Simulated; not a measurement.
# Atoms in Au₂S

Au₂S, tetragonal, space group I4mm (No. 107), a = 4.580 Å and c = 6.435 Å. Cell and atoms were relaxed with PBE.

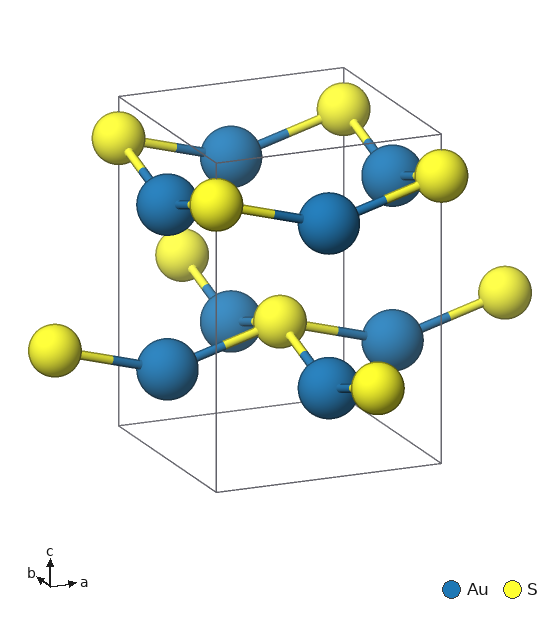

The frame is the conventional cell. Atoms beyond the cell are drawn where they complete the neighbours of those inside.

## Questions

1. How many S atoms surround each Au, and how far away?
2. And seen from S: to which atoms is it bound?
3. Which formula do these two numbers give?

## Answers

1. Two S, 2.38 Å away.
2. To four Au.
3. Each Au has 2 bonds to S and each S has 4 to Au, so there are 2/4 S for each Au: Au₂S.

This arrangement was built for the calculation; it isn't taken from a measured crystal.

Cost of the run (cell relaxation, PBE, Au2S, 3 atoms, k-mesh 12×12×12, cutoff 420 eV): 58 s of wall time on 4 threads of Arm Neoverse V1, shared host.
